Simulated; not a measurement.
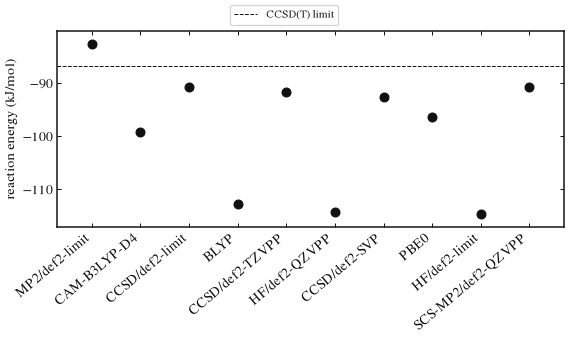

Electronic reaction energy of CH₇BClNSi (BN(C)[SiH2]Cl) + HF (F) → SiH₂ClF (F[SiH2]Cl) + CH₆BN (BNC) (SMILES in brackets) at several levels (functionals in def2-TZVPP unless a basis is named), isolated molecules at PBE0-D4 triple-zeta geometries, minima by their frequencies, no zero-point or thermal terms. The line is frozen-core CCSD(T) at the basis limit (MP2 extrapolated from triple and quadruple zeta, plus CCSD(T) less MP2 in a smaller set). No dispersion term is added to BLYP and PBE0. The distance of CCSD/def2-TZVPP, CCSD/def2-SVP and SCS-MP2/def2-QZVPP to the limit includes basis error.

### Which level comes closest to the line (CCSD(T) limit), and which misses most?

Closest CCSD/def2-limit (−90.7 kJ/mol) and SCS-MP2/def2-QZVPP (−90.8 kJ/mol), against −86.9 kJ/mol; farthest HF/def2-limit (−114.6 kJ/mol).

### What do zero-point energy and temperature add?

Zero-point change 8.0 kJ/mol; at 298.15 K and 1 bar the CCSD(T) limit plus thermal terms gives an enthalpy of reaction of −82.6 and a free energy of −88.9 kJ/mol (harmonic PBE0-D4 modes, ideal gas).

Known limits of this run: one conformer of each flexible molecule.
